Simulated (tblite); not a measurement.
Geometry relaxation, with input and output: C5H11N3Si

The run: geometry relaxation of C5H11N3Si. Method and program: GFN2-xTB geometry optimisation, gas phase (tblite 0.8.0).

It belongs to a series of runs on one base structure; here: H on C replaced by CN.

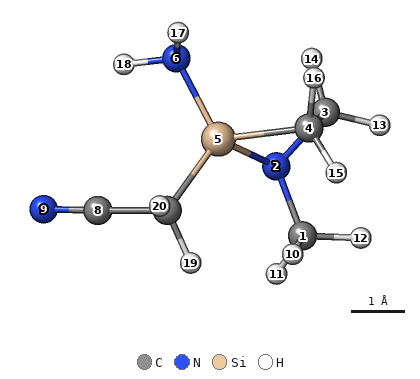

The structure as given in the input (ball-and-stick view, seen at a tilt; atoms are numbered from 1 in the order of the input). Bond lengths as drawn: C–C 1.47 to 1.50 Å, C–H 1.10 to 1.14 Å, C–N 1.15 to 1.45 Å, C–Si 1.83 to 1.85 Å, H–N 1.05 to 1.06 Å and N–Si 1.76 to 1.78 Å.

Input file
```
{"job": {"kind": "relax", "xc": "GFN2-xTB", "basis": "xTB"}, "charge": 0, "multiplicity": 1}
C     -1.336200     1.106100    -1.096100
N     -0.741400    -0.210400    -1.069100
C     -1.569100    -1.200100    -0.402100
C     -1.179000    -0.564600     0.903100
Si     0.497500    -0.359600     0.204600
N      1.413300    -1.867000     0.265300
C      1.416400     1.205400     0.563000
C      2.699600     1.152900    -0.160200
N      3.702400     1.086700    -0.728600
H     -1.103900     1.694800    -0.172800
H     -0.946100     1.698600    -1.956700
H     -2.462500     1.041600    -1.146100
H     -2.647600    -1.094500    -0.669700
H     -1.241000    -2.244200    -0.451500
H     -1.740500     0.334900     1.196000
H     -1.155100    -1.375700     1.703800
H      1.485200    -2.140200     1.285400
H      2.389800    -1.743600    -0.087700
H      0.870900     2.111700     0.178300
H      1.642200     1.377900     1.637800
```

The first line tells a small driver script what to run in tblite; the rest is the geometry in Å.

Machine: 1 CPU thread, shared host.

Launched with:
```bash
OMP_NUM_THREADS=1 python <driver script> task.json out
```

The program's output
```
step      E/eV     max force
  0    -726.53835    5.876
  1    -727.25459    2.143
  2    -727.31276    5.925
  3    -727.53394    1.003
  4    -727.61650    1.046
  5    -727.70466    0.484
  6    -727.73696    0.452
  7    -727.80423    0.514
  8    -727.83814    0.437
  9    -727.86591    0.504
 10    -727.89211    0.468
 11    -727.92388    0.418
 12    -727.95598    0.407
 13    -727.98886    0.386
 14    -728.02310    0.405
 15    -728.06153    0.355
 16    -728.10144    0.354
 17    -728.13580    0.335
 18    -728.16311    0.377
 19    -728.19115    0.356
 20    -728.22211    0.373
 21    -728.23562    0.995
 22    -728.26813    0.520
 23    -728.29172    0.393
 24    -728.33873    0.445
 25    -728.35742    0.456
 26    -728.39006    0.417
 27    -728.41318    0.389
 28    -728.43346    0.494
 29    -728.46535    0.417
 30    -728.50505    0.388
 31    -728.53342    0.361
 32    -728.57094    0.721
 33    -728.59596    0.435
 34    -728.61833    0.404
 35    -728.63907    0.282
 36    -728.65784    0.271
 37    -728.67439    0.287
 38    -728.68921    0.223
 39    -728.70243    0.255
 40    -728.71607    0.334
 41    -728.72939    0.250
 42    -728.74083    0.316
 43    -728.75286    0.231
 44    -728.76527    0.259
 45    -728.77648    0.290
 46    -728.78897    0.340
 47    -728.80215    0.368
 48    -728.81011    0.348
 49    -728.81746    0.219
 50    -728.82120    0.201
 51    -728.82852    0.157
 52    -728.83334    0.207
 53    -728.83873    0.147
 54    -728.84150    0.108
 55    -728.84382    0.109
 56    -728.84654    0.117
 57    -728.84994    0.159
 58    -728.85338    0.131
 59    -728.85673    0.152
 60    -728.86002    0.128
 61    -728.86299    0.130
 62    -728.86535    0.128
 63    -728.86709    0.103
 64    -728.86873    0.097
 65    -728.87022    0.090
 66    -728.87164    0.077
 67    -728.87284    0.089
 68    -728.87379    0.072
 69    -728.87456    0.069
 70    -728.87518    0.076
 71    -728.87580    0.068
 72    -728.87651    0.066
 73    -728.87735    0.093
 74    -728.87826    0.099
 75    -728.87920    0.082
 76    -728.88012    0.081
 77    -728.88095    0.057
 78    -728.88157    0.070
 79    -728.88199    0.055
 80    -728.88229    0.043
 81    -728.88251    0.038
 82    -728.88269    0.033
 83    -728.88291    0.038
 84    -728.88319    0.039
 85    -728.88355    0.043
 86    -728.88390    0.046
 87    -728.88422    0.041
 88    -728.88457    0.042
 89    -728.88501    0.058
 90    -728.88547    0.059
 91    -728.88584    0.050
 92    -728.88611    0.046
 93    -728.88639    0.041
 94    -728.88676    0.051
 95    -728.88712    0.043
 96    -728.88736    0.029
 97    -728.88750    0.027
 98    -728.88762    0.031
 99    -728.88777    0.035
100    -728.88792    0.038
101    -728.88804    0.026
102    -728.88812    0.022
103    -728.88821    0.024
104    -728.88830    0.025
105    -728.88841    0.046
106    -728.88852    0.055
107    -728.88864    0.043
108    -728.88881    0.038
109    -728.88906    0.039
110    -728.88924    0.038
111    -728.88941    0.025
112    -728.88951    0.020
113    -728.88959    0.018
114    -728.88965    0.021
115    -728.88970    0.015
116    -728.88974    0.014
117    -728.88978    0.013
118    -728.88981    0.010
119    -728.88983    0.010
120    -728.88985    0.011
121    -728.88988    0.014
122    -728.88992    0.019
123    -728.88996    0.019
124    -728.89001    0.019
125    -728.89006    0.022
126    -728.89014    0.023
127    -728.89025    0.037
128    -728.89036    0.032
129    -728.89045    0.024
130    -728.89053    0.024
131    -728.89061    0.020
132    -728.89071    0.024
133    -728.89082    0.029
134    -728.89096    0.025
135    -728.89106    0.036
136    -728.89112    0.023
137    -728.89116    0.015
138    -728.89119    0.014
139    -728.89122    0.015
140    -728.89126    0.018
141    -728.89130    0.018
142    -728.89137    0.018
143    -728.89145    0.021
144    -728.89156    0.024
145    -728.89170    0.034
146    -728.89186    0.044
147    -728.89203    0.040
148    -728.89221    0.042
149    -728.89241    0.034
150    -728.89255    0.086
151    -728.89273    0.049
152    -728.89284    0.022
153    -728.89295    0.027
154    -728.89300    0.058
155    -728.89305    0.041
156    -728.89309    0.022
157    -728.89312    0.012
158    -728.89316    0.019
159    -728.89320    0.046
160    -728.89325    0.028
161    -728.89330    0.024
162    -728.89334    0.016
163    -728.89337    0.012
164    -728.89339    0.007
```

Trajectory as extended XYZ (Å, eV, eV/Å), 5 of the 165 frames kept, from step=0 to step=164
```
20
Properties=species:S:1:pos:R:3:forces:R:3 step=0 energy=-726.53835
C    -1.3362    1.1061   -1.0961   -0.6300   0.7220  -0.1300
N    -0.7414   -0.2104   -1.0691    1.3420   0.0230  -3.9290
C    -1.5691   -1.2001   -0.4021   -1.4280   1.3640   0.7790
C    -1.1790   -0.5646    0.9031   -1.3000  -3.1430   4.7920
Si    0.4975   -0.3596    0.2046    0.7040  -0.7530  -0.7610
N     1.4133   -1.8670    0.2653    0.8650   0.8850   1.1130
C     1.4164    1.2054    0.5630    1.8590   1.9770  -0.3950
C     2.6996    1.1529   -0.1602    0.0220   0.0760   0.0890
N     3.7024    1.0867   -0.7286   -1.3000   0.0260   0.7430
H    -1.1039    1.6948   -0.1728   -0.3630  -0.0330  -0.6360
H    -0.9461    1.6986   -1.9567   -0.3430  -0.5470   0.4310
H    -2.4625    1.0416   -1.1461    1.1370  -0.0020  -0.2220
H    -2.6476   -1.0945   -0.6697    0.7150  -0.2520   0.0410
H    -1.2410   -2.2442   -0.4515    0.0320   0.5540  -0.4380
H    -1.7405    0.3349    1.1960    0.1500  -0.8930   0.0100
H    -1.1551   -1.3757    1.7038   -0.7830   1.1990   0.0220
H     1.4852   -2.1402    1.2854    0.0340   0.0870  -1.5710
H     2.3898   -1.7436   -0.0877   -1.1330  -0.3490   0.3460
H     0.8709    2.1117    0.1783    0.5600  -0.7750   0.3860
H     1.6422    1.3779    1.6378   -0.1400  -0.1700  -0.6680
20
Properties=species:S:1:pos:R:3:forces:R:3 step=41 energy=-728.72939
C    -1.2334    0.9343   -1.6982    0.0300  -0.1220  -0.1340
N    -0.9514    0.1774   -0.5098   -0.0340  -0.0310  -0.0820
C    -1.8787   -0.7512    0.1194   -0.0130  -0.0050   0.1460
C    -1.0264   -1.0341    1.3610   -0.0570   0.0540   0.0730
Si    0.4235   -0.2031    0.4525    0.0240   0.0060   0.1080
N     1.5668   -1.4629    0.2114    0.0270  -0.2040  -0.0740
C     1.4752    1.3771    0.7807    0.0030  -0.0770   0.0240
C     2.6749    1.1886    0.0368   -0.0750  -0.0290   0.0550
N     3.5998    0.9358   -0.5914   -0.0090   0.1490   0.0470
H    -1.7620    1.8689   -1.4901   -0.1200  -0.0080   0.1420
H    -0.2888    1.1821   -2.1706    0.1190   0.0850  -0.1270
H    -1.8277    0.3585   -2.4084   -0.0540  -0.1000  -0.0140
H    -2.8475   -0.3055    0.3395   -0.0960   0.1670  -0.0160
H    -2.0550   -1.6610   -0.4783    0.1170   0.2200   0.0250
H    -1.4001   -0.5266    2.2466   -0.0250  -0.1260  -0.1030
H    -0.8983   -2.0876    1.5761   -0.0410   0.0250   0.0760
H     1.2966   -2.4355    0.1683   -0.0210   0.1500   0.0120
H     2.4461   -1.3223   -0.2522    0.1690   0.0960  -0.0340
H     0.9773    2.2940    0.4644   -0.0290  -0.1470  -0.0960
H     1.7040    1.4837    1.8394    0.0850  -0.1020  -0.0280
20
Properties=species:S:1:pos:R:3:forces:R:3 step=82 energy=-728.88269
C    -1.2218    0.7120   -1.8481    0.0080   0.0040  -0.0110
N    -0.9032    0.0921   -0.5941   -0.0040   0.0180   0.0060
C    -1.9334   -0.5168    0.2321   -0.0010   0.0040  -0.0080
C    -1.0287   -0.9574    1.3850   -0.0030  -0.0020   0.0060
Si    0.4565   -0.3035    0.3861   -0.0080   0.0030   0.0190
N     1.6434   -1.4949    0.0411   -0.0090   0.0120   0.0060
C     1.4612    1.2457    0.9181    0.0110  -0.0200  -0.0020
C     2.6626    1.2832    0.1594    0.0230   0.0190   0.0030
N     3.6208    1.2643   -0.4691   -0.0310   0.0110   0.0050
H    -2.0074    1.4630   -1.7115    0.0020   0.0010  -0.0050
H    -0.3337    1.1998   -2.2448    0.0080  -0.0110   0.0020
H    -1.5755   -0.0208   -2.5830   -0.0070  -0.0160   0.0130
H    -2.6963    0.2132    0.5210   -0.0110  -0.0150   0.0040
H    -2.4274   -1.3506   -0.2782    0.0080  -0.0040   0.0020
H    -1.2695   -0.4743    2.3249    0.0070   0.0160  -0.0120
H    -1.0308   -2.0290    1.5464   -0.0090   0.0040  -0.0060
H     1.4063   -2.4343   -0.2315    0.0040   0.0200  -0.0060
H     2.5649   -1.2358   -0.2701   -0.0040  -0.0050  -0.0080
H     0.8901    2.1557    0.7377    0.0190  -0.0250   0.0020
H     1.7168    1.1992    1.9755   -0.0020  -0.0140  -0.0090
20
Properties=species:S:1:pos:R:3:forces:R:3 step=123 energy=-728.88996
C    -1.2069    0.6594   -1.8778   -0.0010   0.0020   0.0010
N    -0.9052    0.1310   -0.5788   -0.0030  -0.0090   0.0020
C    -1.9355   -0.4965    0.2333   -0.0010  -0.0060  -0.0020
C    -1.0405   -0.9140    1.4022    0.0010   0.0030   0.0030
Si    0.4515   -0.2852    0.3971    0.0010  -0.0010   0.0000
N     1.6184   -1.4816   -0.0008    0.0000   0.0080   0.0040
C     1.4937    1.2125    0.9928   -0.0060   0.0000   0.0010
C     2.6467    1.3260    0.1697   -0.0170   0.0010  -0.0010
N     3.5624    1.3737   -0.5172    0.0080   0.0010  -0.0080
H    -1.9845    1.4267   -1.8047   -0.0010   0.0150  -0.0120
H    -0.3096    1.1021   -2.3042    0.0020   0.0040   0.0030
H    -1.5664   -0.1263   -2.5535    0.0020   0.0000   0.0030
H    -2.7254    0.2112    0.5037    0.0040   0.0000  -0.0020
H    -2.3949   -1.3472   -0.2822   -0.0030   0.0000   0.0030
H    -1.2811   -0.3970    2.3239    0.0010  -0.0010   0.0060
H    -1.0550   -1.9799    1.5957   -0.0030   0.0030  -0.0010
H     1.3559   -2.3869   -0.3533    0.0070  -0.0050   0.0020
H     2.5403   -1.2182   -0.3071    0.0070  -0.0050   0.0000
H     0.9193    2.1353    0.9351   -0.0080   0.0000  -0.0050
H     1.8114    1.0654    2.0232    0.0090  -0.0110   0.0040
20
Properties=species:S:1:pos:R:3:forces:R:3 step=164 energy=-728.89339
C    -1.1347    0.6602   -1.8816   -0.0010  -0.0030   0.0030
N    -0.8744    0.0917   -0.5903    0.0010   0.0050   0.0040
C    -1.9385   -0.4828    0.2182    0.0010  -0.0010  -0.0010
C    -1.0724   -0.9168    1.4039    0.0020   0.0000  -0.0040
Si    0.4511   -0.3190    0.4272    0.0030   0.0020  -0.0010
N     1.6313   -1.5186    0.0747   -0.0010   0.0020   0.0030
C     1.4988    1.1747    1.0216   -0.0060  -0.0040   0.0010
C     2.5086    1.4216    0.0519    0.0030  -0.0030  -0.0050
N     3.3098    1.5746   -0.7526    0.0010   0.0010  -0.0030
H    -1.8476    1.4883   -1.8027    0.0000  -0.0040  -0.0030
H    -0.2035    1.0348   -2.3011   -0.0050   0.0010   0.0030
H    -1.5540   -0.0879   -2.5647    0.0000   0.0040  -0.0020
H    -2.7016    0.2596    0.4717    0.0010   0.0000   0.0010
H    -2.4271   -1.3210   -0.2907    0.0010   0.0010   0.0000
H    -1.3177   -0.3967    2.3228    0.0010   0.0000  -0.0050
H    -1.1106   -1.9823    1.5956    0.0010   0.0020  -0.0010
H     1.3743   -2.4328   -0.2590   -0.0010  -0.0040   0.0000
H     2.5426   -1.2514   -0.2597    0.0010  -0.0020   0.0010
H     0.8858    2.0663    1.1381   -0.0040   0.0060   0.0010
H     1.9747    0.9478    1.9735    0.0010  -0.0010   0.0070
```

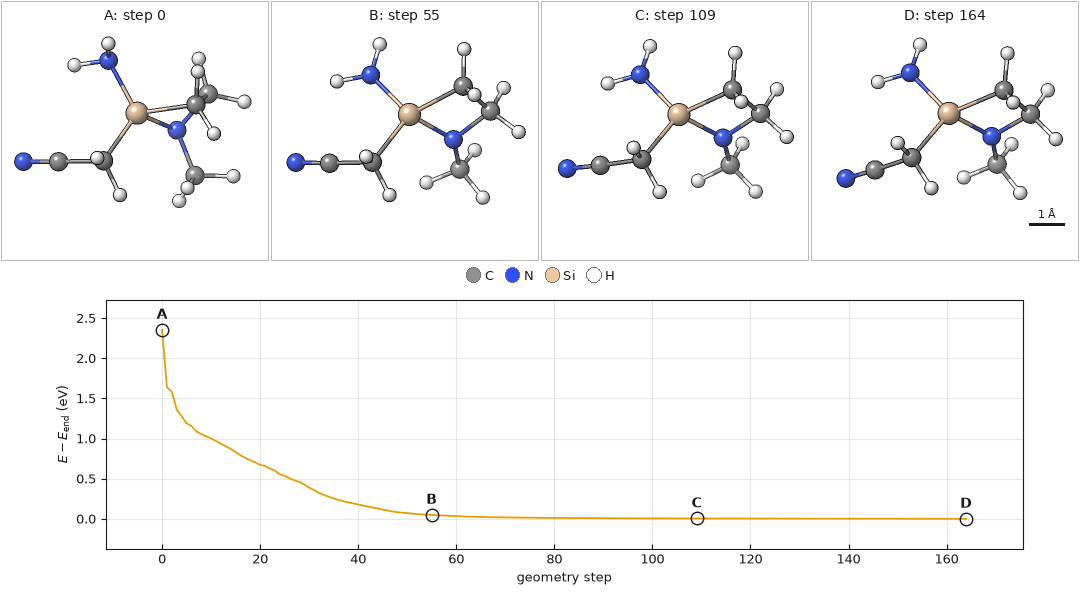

Frames of the relaxation (ball-and-stick view, seen at a tilt) above the curves, on which the letters mark them (steps are counted from 0).

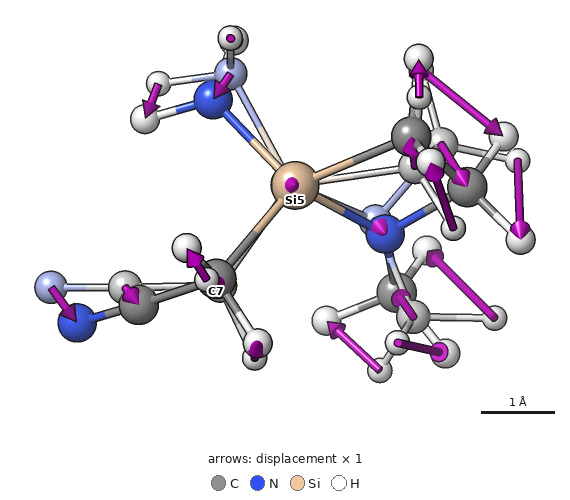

Start (faint) and end (solid) with the displacements as pink arrows, at true length (ball-and-stick view, seen at a tilt). The two geometries are laid on each other by the best rigid fit. The largest move after the best rigid fit is that of H12, 2.09 Å. By element the largest moves are H 2.09 Å, C 1.02 Å, N 0.61 Å, Si 0.25 Å. Distances before and after: C4–Si5 1.828 → 1.906 Å, Si5–C7 1.850 → 1.919 Å, N2–Si5 1.783 → 1.721 Å, C4–H16 1.140 → 1.083 Å. Among the angles that change: C1–N2–Si5 112.1° → 140.0°, Si5–N6–H17 106.8° → 121.8°, N6–Si5–C7 117.3° → 103.4°. After 164 geometry steps the energy has fallen by 2.355 eV. The largest force component goes from 4.8 to 0.007 eV/Å. (Atoms are counted from 1 in the order of the input.)

Summary

```json
{"quantity": "outcome", "value": "converged"}
{"quantity": "total energy", "value": "−728.8934 eV"}
{"quantity": "wall time", "value": "2.4 s"}
{"quantity": "peak memory", "value": "0.18 GiB"}
```

Hardware used: one thread of Arm Neoverse N1. The machine was shared with other jobs.
